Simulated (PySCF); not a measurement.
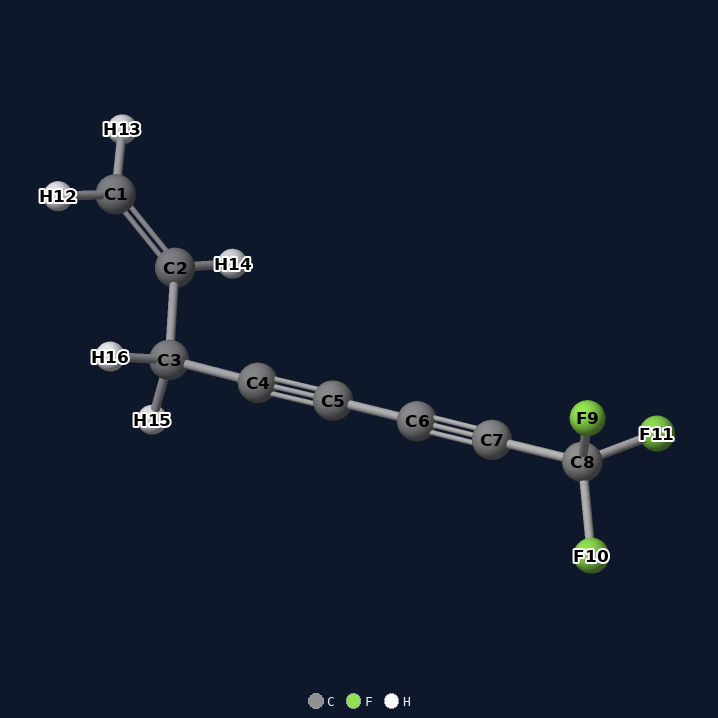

The atoms are numbered. Computed geometry: PBE0-D3(BJ)/def2-SVP optimisation. No frequency run is at hand to confirm it as a minimum.

Which atoms are bonded, and how long are the bonds?

```csv
bond,length (Å),order
C1–C2,1.331,double
C1–H12,1.095,single
C1–H13,1.093,single
C2–C3,1.507,single
C2–H14,1.096,single
C3–C4,1.454,single
C3–H15,1.106,single
C3–H16,1.103,single
C4–C5,1.218,triple
C5–C6,1.368,single
C6–C7,1.216,triple
C7–C8,1.464,single
C8–F9,1.333,single
C8–F10,1.334,single
C8–F11,1.333,single
```

The PBE0-D3(BJ)/def2-SVP geometry optimisation behind this (16 atoms in its input) needed 2.3 min of wall time on one thread of Intel Xeon 6975P-C, with a peak memory of 0.87 GiB. The host was shared, so the time is rough.
